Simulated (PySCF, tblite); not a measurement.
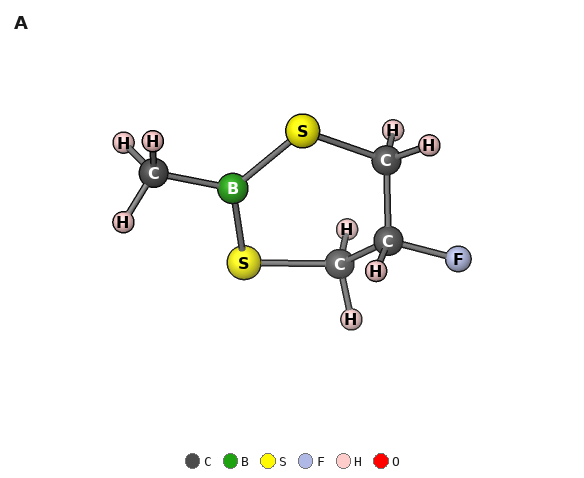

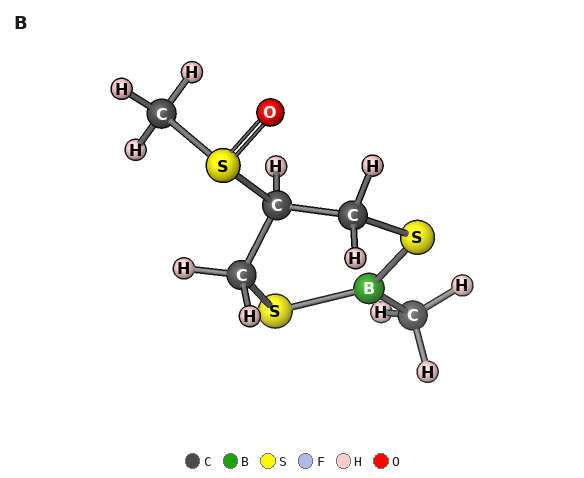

Two related species, optimised with GFN2-xTB; properties computed with PySCF 2.14.0. Both: charge 0, singlet.

Identify both.

Answer. A is C4H8BFS2 (CB1SCC(F)CS1), B is C5H11BOS3 (CB1SCC([S@](C)=O)CS1).

Compare them. With PBE0/pcSseg-1: dipole moment (D), HOMO–LUMO gap (eV), HOMO energy (Kohn–Sham orbital) (eV), shielding of B (ppm), Hirshfeld charge of B (e), IAO charge of B (e). With GFN2-xTB: mean B–C length (Å), mean B–S length (Å).

```json
{"quantity": "dipole moment (D)", "A": "0.50", "B": "2.95"}
{"quantity": "HOMO–LUMO gap (eV)", "A": "6.62", "B": "6.46"}
{"quantity": "HOMO energy (Kohn–Sham orbital) (eV)", "A": "−7.17", "B": "−6.96"}
{"quantity": "shielding of B (ppm)", "A": "40.5", "B": "39.5"}
{"quantity": "Hirshfeld charge of B (e)", "A": "0.08", "B": "0.08"}
{"quantity": "IAO charge of B (e)", "A": "−0.09", "B": "−0.09"}
{"quantity": "mean B–C length (Å)", "A": "1.583", "B": "1.584"}
{"quantity": "mean B–S length (Å)", "A": "1.791", "B": "1.791"}
```

Each is one conformer, and GFN2-xTB frequency runs at these geometries show minima.

The geometry is semi-empirical. Around B such bond lengths and angles can be off by a tenth of an ångström or more and by several degrees, and values that hang on the shape move with them.

Wall-clock times with 16 to 21 atoms in the input: PBE0/pcSseg-1 NMR shielding in PySCF (2 runs), 68 s to 1.8 min each. They ran on one thread of Arm Neoverse N1. The hosts were shared with other jobs, which can slow a run.
